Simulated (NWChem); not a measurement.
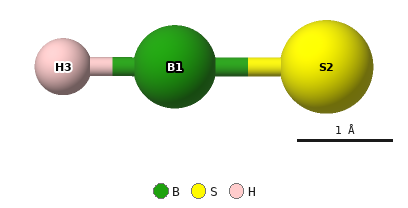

Fig. 1: The structure (ball-and-stick view, seen on its broad side; atoms are numbered from 1 in the order of the input).

Single-point calculation, with input and output: BHS

BHS (hydrogen boron sulfide), multiplicity 3, computed with B3LYP/6-31G*, UKS (NWChem 7.3.0).

The geometry is that of the parent species in another charge or spin state. The geometry comes from this level: PBE0-D4/def2-TZVP.

Output:
```
energy = -11523.491056 eV
```

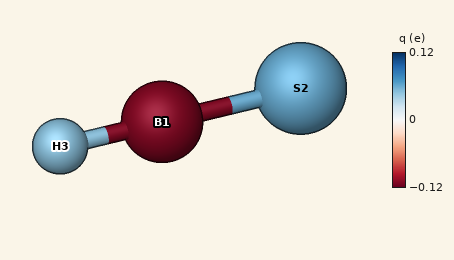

Fig. 2: Mulliken charges, as the colour of each atom (ball-and-stick view, seen at a tilt; atoms are numbered from 1 in the order of the input; Mulliken charges depend strongly on the basis). By element: B −0.11, S +0.06 and H +0.05 e.

This output came from the following input.

Input:
```python
from ase.io import read
from ase.calculators.nwchem import NWChem

atoms = read('bhs.xyz')

calc = NWChem(
    label='bhs',
    theory='dft',
    memory='2200 mb',
    basis='6-31G*',
    dft={'xc': 'b3lyp', 'mult': '3', 'grid': 'xfine', 'convergence': 'energy 1e-08', 'iterations': '100', 'mulliken': None},
    task='energy',
)
atoms.calc = calc

print(f"energy = {atoms.get_potential_energy():.6f} eV")
```

File bhs.xyz:
```
3

B     -0.038660    -0.014560     0.134750
S      0.399170     0.147640    -1.393290
H     -0.360510    -0.133080     1.258530
```

File bhs.nwi:
```
title "bhs"

permanent_dir bhs

scratch_dir bhs

start bhs

geometry units angstrom nocenter noautosym noautoz
  B  -3.8660000000000000e-02 -1.4560000000000000e-02 1.3475000000000001e-01
  S  3.9917000000000002e-01 1.4763999999999999e-01 -1.3932899999999999e+00
  H  -3.6051000000000000e-01 -1.3308000000000000e-01 1.2585299999999999e+00
end

memory 2200 mb

basis noprint
   * library 6-31G*
end

dft
  xc b3lyp
  mult 3
  grid xfine
  convergence energy 1e-08
  iterations 100
  mulliken
end

task dft energy
```

Run as:
```bash
export ASE_NWCHEM_COMMAND="nwchem PREFIX.nwi > PREFIX.nwo"
python run.py
```

Results in brief:

- outcome: converged
- total energy: −423.480489 hartree
- basis functions: 36
- ⟨S²⟩: 2.006
- dipole moment: 0.35 D
- hardware: 1 thread of AMD EPYC (Zen 3), 32 GiB of memory available, shared host
- wall time: 7.2 s
- peak memory: 0.12 GiB
